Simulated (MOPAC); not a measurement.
# A workflow on C2H3FP2 (SMILES FC1=CP1P)

We compute a geometry optimisation (singlet C2H3FP2, PM6), then vibrational wavenumbers (singlet C2H3FP2, PM6), then the charge distribution (singlet C2H3FP2, PM6), then the vertical excitations (singlet C2H3FP2, INDO/S(14 orbitals)), then a single-point energy (triplet C2H3FP2, PM6), then a structure relaxation (triplet C2H3FP2, PM6) of C2H3FP2. 

The results are computed with MOPAC 23.2.5.

5 further runs of the same task are left out: 5 set aside as unsound or not needed.

### Step 1. The molecule

C2H3FP2 has 8 atoms, charge 0, and is taken as a singlet. As SMILES, `FC1=CP1P`. The coordinates come from a GFN2-xTB relaxation. This is one conformer, not always the lowest. The run starts from this shape.

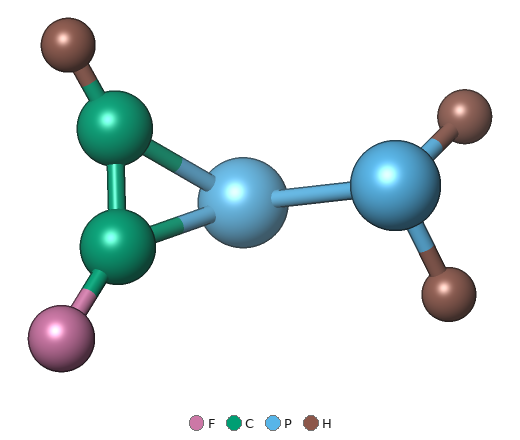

The structure, seen from a chosen angle (fluorine pink, carbon teal, phosphorus blue, hydrogen brown).

### Step 2. A structure relaxation at PM6 (COSMO methanol) (run 1)

calc.mop reads:

```
GNORM=0.1 BFGS CYCLES=300 EPS=32.6 PM6 THREADS=1 AUX(PRECISION=6)
C2H3FP2, PM6
FC1=CP1P
F      1.185660    -1.944360     1.250850
C      0.667300    -0.754210     1.038980
C      0.907780     0.522900     1.127050
P     -0.819120     0.169290     0.513460
P     -0.551180     0.213760    -1.659030
H      1.618770     1.270700     1.394380
H     -1.549820    -0.737680    -1.859500
H     -1.459390     1.259600    -1.806180
```

Command:

```
$ mopac calc.mop
```

calc.out:

```text
MOPAC v23.2.5
PM6 CALCULATION RESULTS
[...]
 *  GNORM      - EXIT WHEN GRADIENT NORM DROPS BELOW 0.100
[...]
           Empirical Formula: C2 H3 F P2  =     8 atoms
      MOLECULAR POINT GROUP   :   C1
[...]
 CYCLE:     1 TIME:   0.020 TIME LEFT:  2.00D  GRAD.:    50.180 HEAT:  15.51667
[...]
 CYCLE:    18 TIME:   0.059 TIME LEFT:  2.00D  GRAD.:     1.106 HEAT:  10.77821
[...]
     SCF FIELD WAS ACHIEVED
[...]
          FINAL HEAT OF FORMATION =         10.77820 KCAL/MOL =      45.09600 KJ/MOL
          VAN DER WAALS AREA      =        127.62 SQUARE ANGSTROMS
          DIELECTRIC ENERGY       =         -0.25534 EV
          COSMO AREA              =        127.62 SQUARE ANGSTROMS
          COSMO VOLUME            =        115.12 CUBIC ANGSTROMS
          GRADIENT NORM           =          1.63705          =       0.57878 PER ATOM
          IONIZATION POTENTIAL    =          9.286317 EV
          HOMO LUMO ENERGIES (EV) =         -9.286  0.196
          NO. OF FILLED LEVELS    =         14
          MOLECULAR WEIGHT        =        107.9916         POINT GROUP:  C1
[...]
              NET ATOMIC CHARGES AND DIPOLE CONTRIBUTIONS
  ATOM NO.   TYPE          CHARGE      No. of ELECS.   s-Pop       p-Pop       d-Pop
    1          F          -0.070642        7.0706     1.96539     5.10525
    2          C           0.000383        3.9996     1.12979     2.86983
    3          C          -0.323833        4.3238     1.15534     3.16849
    4          P           0.173928        4.8261     1.74797     3.05146     0.02665
    5          P          -0.166873        5.1669     1.62899     3.52272     0.01517
    6          H           0.221512        0.7785     0.77849
    7          H           0.083743        0.9163     0.91626
    8          H           0.081782        0.9182     0.91822
 DIPOLE           X         Y         Z       TOTAL
 POINT-CHG.    -1.596     1.408    -0.603     2.212
 HYBRID         0.062    -0.493    -0.207     0.538
 SUM           -1.533     0.915    -0.810     1.961
[...]
 * JOB ENDED NORMALLY *
[...]
```

It took 0.5 s on 1 thread of Arm Neoverse N1, shared host.

Step by step:

| step | energy from the first frame kept (eV) | largest force (eV/Å) |
| --- | --- | --- |
| 0 | 0.0000 | 1.1341 |
| 1 | -0.0982 | 1.4356 |
| 2 | -0.1557 | 1.1056 |
| 3 | -0.1848 | 0.4835 |
| 4 | -0.1964 | 0.2578 |
| 5 | -0.2003 | 0.1541 |
| 6 | -0.2036 | 0.2096 |
| 7 | -0.2042 | 0.1009 |
| 8 | -0.2051 | 0.1156 |
| 9 | -0.2051 | 0.0852 |
| 10 | -0.2051 | 0.0823 |
| 11 | -0.2052 | 0.1542 |
| 12 | -0.2053 | 0.0533 |
| 13 | -0.2054 | 0.0547 |
| 14 | -0.2055 | 0.0526 |
| 15 | -0.2055 | 0.0466 |
| 16 | -0.2055 | 0.0470 |
| 17 | -0.2055 | 0.0470 |

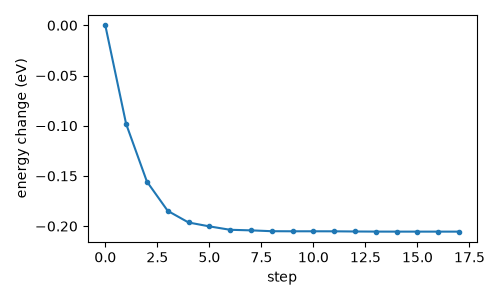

Energy along the run.

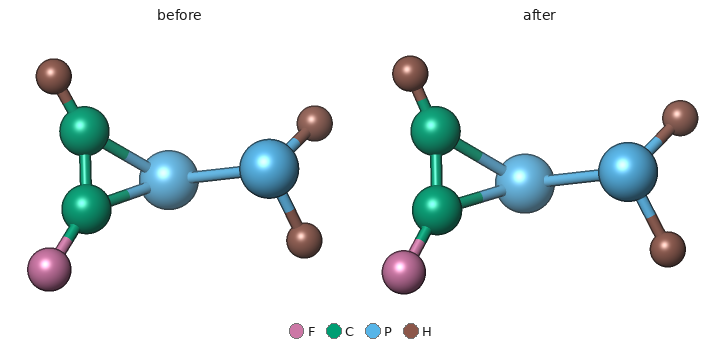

Before and after, at one scale.

After the run. Bond lengths: F1–C2 1.295 Å, C2–C3 1.322 Å, C2–P4 1.902 Å, P4–P5 2.215 Å, C3–H6 1.052 Å, P5–H7 1.458 Å, P5–H8 1.457 Å. Angles: F1–C2–C3 147.1°, F1–C2–P4 140.3°, C3–C2–P4 72.6°, C2–P4–P5 103.4°, C2–C3–H6 152.1°, P4–P5–H7 100.3°, P4–P5–H8 100.4°, H7–P5–H8 101.1°. A long bond or contact: C3–P4 1.966 Å.

### Step 3. The harmonic vibrations at PM6 (COSMO methanol) (run 2)

c2h3fp2.mop reads:

```
PRECISE EPS=32.6 THERMO(298,598,100) FORCE PM6 THREADS=1 AUX(PRECISION=6)
C2H3FP2, PM6

F 1.165448 1 -1.965311 1 1.271292 1
C 0.715561 1 -0.763900 1 1.093770 1
C 0.953022 1 0.534412 1 1.176620 1
P -0.854336 1 0.138894 1 0.511932 1
P -0.624809 1 0.199385 1 -1.690316 1
H 1.570541 1 1.353706 1 1.408370 1
H -1.514706 1 -0.888815 1 -2.075827 1
H -1.445591 1 1.360762 1 -2.009308 1
```

Command:

```
$ mopac c2h3fp2.mop
```

c2h3fp2.out:

```text
MOPAC v23.2.5
PM6 CALCULATION RESULTS
[...]
           Empirical Formula: C2 H3 F P2  =     8 atoms
      MOLECULAR POINT GROUP   :   C1
[...]
 DIPOLE           X         Y         Z       TOTAL
 POINT-CHG.     1.943    -1.059    -0.009     2.213
 HYBRID        -0.450    -0.199     0.219     0.538
 SUM            1.494    -1.257     0.210     1.964
          GRADIENT NORM =   1.46071
                              **** WARNING ****
[...]
           GRADIENT NORM SHOULD BE LESS THAN ABOUT 1.0 FOR THERMO
[...]
          ZERO POINT ENERGY      29.409 KCAL/MOL
[...]
 FREQUENCY            15.65         P 5 -- H 7         +48.3% (999.0%)      1.4%
[...]
 FREQUENCY           123.75         P 4 -- P 5         +18.1% (246.3%)      0.0%
[...]
 FREQUENCY          2704.06         C 3 -- H 6         +87.0% ( 97.9%)     99.7%
[...]
 FREQUENCY          2724.38         P 5 -- H 7         +67.0% ( 82.3%)     98.9%
[...]
 FREQUENCY          2731.66         P 5 -- H 8         +67.4% ( 81.8%)     99.4%
[...]
 FREQUENCY          3944.83         C 2 -- C 3         +48.2% ( 98.9%)    100.0%
[...]
   TEMP. (K)   PARTITION FUNCTION   H.O.F.    ENTHALPY  HEAT CAPACITY ENTROPY
                                   KCAL/MOL   CAL/MOLE    CAL/K/MOL  CAL/K/MOL
 298.00  VIB.     0.9339D+02                  2301.9443    14.8840    16.7401
         ROT.     0.2070D+06                   888.2803     2.9808    27.3050
         INT.     0.1933D+08                  3190.2246    17.8648    44.0450
         TRA.     0.1085D+28                  1480.4672     4.9680    39.9449
         TOT.                       10.821    4670.6918    22.8329    83.9900
 298.00  VIB.     0.9339D+02                  2301.9443    14.8840    16.7401
         ROT.     0.2070D+06                   888.2803     2.9808    27.3050
[...]
           FORCE CONSTANT IN CARTESIAN COORDINATES (Millidynes/A)
    ATOM   CHEMICAL       X               Y               Z
   NUMBER   SYMBOL  FORCE CONSTANT  FORCE CONSTANT  FORCE CONSTANT
      1       F        8.402774        0.361366        0.205439
      2       C       46.169861       16.793755        1.042186
      3       C       38.230187       20.906542        1.194738
      4       P        2.104073        3.754532        3.782175
      5       P        5.223796        4.567621        3.946899
      6       H        1.375836        3.263633        0.303070
      7       H        1.154508        3.448651        0.315020
      8       H        4.046440        0.577787        0.303097
[...]
 * JOB ENDED NORMALLY *
[...]
```

Wall time 1.7 s (1 thread of Arm Neoverse N1, shared host).

### Step 4. Energy and one-electron properties at PM6 (COSMO methanol) (run 3)

c2h3fp2.mop reads:

```
PM6 MULLIK DISP PL 1SCF EPS=32.6 AUX(PRECISION=9) THREADS=1
properties of C2H3FP2

F      1.165448 +1    -1.965311 +1     1.271292 +1
C      0.715561 +1    -0.763900 +1     1.093770 +1
C      0.953022 +1     0.534412 +1     1.176620 +1
P     -0.854336 +1     0.138894 +1     0.511932 +1
P     -0.624809 +1     0.199385 +1    -1.690316 +1
H      1.570541 +1     1.353706 +1     1.408370 +1
H     -1.514706 +1    -0.888815 +1    -2.075827 +1
H     -1.445591 +1     1.360762 +1    -2.009308 +1
```

Command:

```
$ mopac c2h3fp2.mop
```

c2h3fp2.out:

```text
MOPAC v23.2.5
PM6 CALCULATION RESULTS
[...]
           Empirical Formula: C2 H3 F P2  =     8 atoms
      MOLECULAR POINT GROUP   :   C1
[...]
     SCF FIELD WAS ACHIEVED
[...]
     *    WARNING - An energy term is incorrect or missing!
     *    FINAL HEAT OF FORMATION     =     10.77819 KCAL/MOL
     *    SUM OF CONTRIBUTIONS TO HoF =     10.70565 KCAL/MOL
     *                     DIFFERENCE =      0.07254 KCAL/MOL
          VAN DER WAALS AREA      =        127.62 SQUARE ANGSTROMS
          TOTAL ENERGY            =      -1040.14550 EV
          ELECTRONIC ENERGY       =       -951.64242 EV
          CORE-CORE REPULSION     =        -88.50307 EV
          DIELECTRIC ENERGY       =         -0.25533 EV
          COSMO AREA              =        127.62 SQUARE ANGSTROMS
          COSMO VOLUME            =        115.12 CUBIC ANGSTROMS
          IONIZATION POTENTIAL    =          9.286334 EV
[...]
          NO. OF FILLED LEVELS    =         14
[...]
                             CARTESIAN COORDINATES
   1    F        1.165448000    -1.965311000     1.271292000
   2    C        0.715561000    -0.763900000     1.093770000
   3    C        0.953022000     0.534412000     1.176620000
   4    P       -0.854336000     0.138894000     0.511932000
   5    P       -0.624809000     0.199385000    -1.690316000
   6    H        1.570541000     1.353706000     1.408370000
   7    H       -1.514706000    -0.888815000    -2.075827000
   8    H       -1.445591000     1.360762000    -2.009308000
           Empirical Formula: C2 H3 F P2  =     8 atoms
      MOLECULAR POINT GROUP   :   C1
[...]
              NET ATOMIC CHARGES AND DIPOLE CONTRIBUTIONS
  ATOM NO.   TYPE          CHARGE      No. of ELECS.   s-Pop       p-Pop       d-Pop
    1          F          -0.070638        7.0706     1.96539     5.10525
    2          C           0.000418        3.9996     1.12979     2.86979
    3          C          -0.323863        4.3239     1.15533     3.16853
    4          P           0.173904        4.8261     1.74797     3.05148     0.02665
    5          P          -0.166851        5.1669     1.62899     3.52270     0.01517
    6          H           0.221516        0.7785     0.77848
    7          H           0.083737        0.9163     0.91626
    8          H           0.081777        0.9182     0.91822
 DIPOLE           X         Y         Z       TOTAL
 POINT-CHG.    -1.595     1.408    -0.603     2.211
 HYBRID         0.062    -0.493    -0.207     0.538
 SUM           -1.533     0.915    -0.810     1.961
[...]
 * JOB ENDED NORMALLY *
[...]
```

Run time: 0.04 s. Hardware: 1 thread of Arm Neoverse N1, shared host.

Atomic charges (e):

| atom | program's own | Mulliken |
| --- | --- | --- |
| F1 | -0.071 | -0.081 |
| C2 | +0.000 | -0.188 |
| C3 | -0.324 | -0.538 |
| P4 | +0.174 | +0.549 |
| P5 | -0.167 | -0.023 |
| H6 | +0.222 | +0.280 |
| H7 | +0.084 | +0.002 |
| H8 | +0.082 | -0.000 |

(Continued in part 2 of 2.)
